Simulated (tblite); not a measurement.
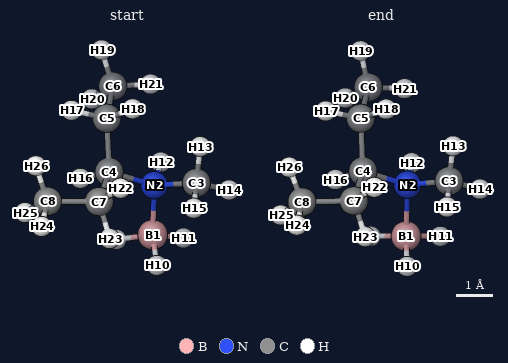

The structure of C₆H₁₈BN before (left) and after (right) a relaxation, at one scale.

The picture is a ball-and-stick view, seen at a tilt.

All numbers below come from GFN2-xTB geometry optimisation, gas phase in tblite. 

What changed between the two?

After 57 geometry steps the energy has fallen by 0.328 eV. An H atom moves most after the best rigid fit: 0.14 Å. By element the largest moves are H 0.14 Å, N 0.06 Å, C 0.06 Å, B 0.05 Å. Some distances before and after: B–N 1.564 → 1.650 Å, C–N 1.495 → 1.459 Å, C–C 1.564 → 1.531 Å, C–H 1.124 → 1.092 Å. Bond angles that change, for instance: N–B–H 109.9° → 104.9°, H–B–H 107.8° → 112.0°, N–B–H 110.1° → 105.9°.

Run time: the GFN2-xTB geometry optimisation behind this (26 atoms in its input) took 0.4 s on one thread of Arm Neoverse V2, with a peak memory of 0.18 GiB. The host was shared, so the time is rough.
